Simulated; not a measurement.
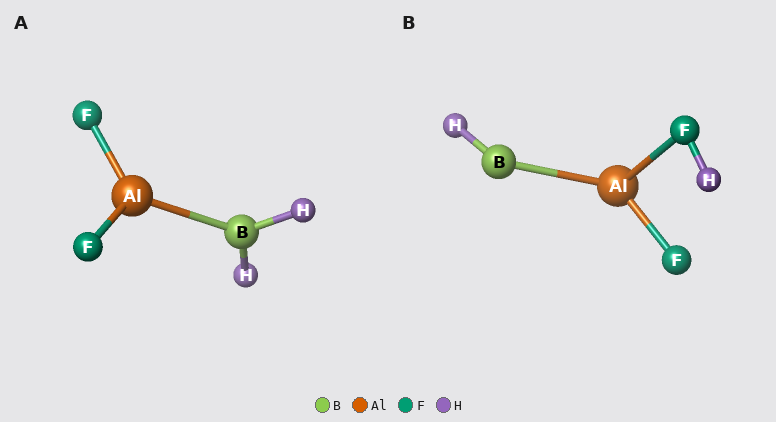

2 stationary structures of one formula. Geometries: PBE0-D4/def2-TZVP. Electronic energies: RHF-CCSD(T) (frozen core)/def2-TZVPP, without zero-point energy. No frequency run is at hand to confirm each as a minimum.

Which is lowest in energy, and by how much?

A is lowest (C2v); B lies 4.320 eV above it (C1).

Cost: of two timed runs behind this (CCSD(T)/def2-TZVPP), the shorter took 31 s of wall time and the longer 45 s, on 2 threads of Intel Xeon Platinum 8259CL. Shared hosts; development build.
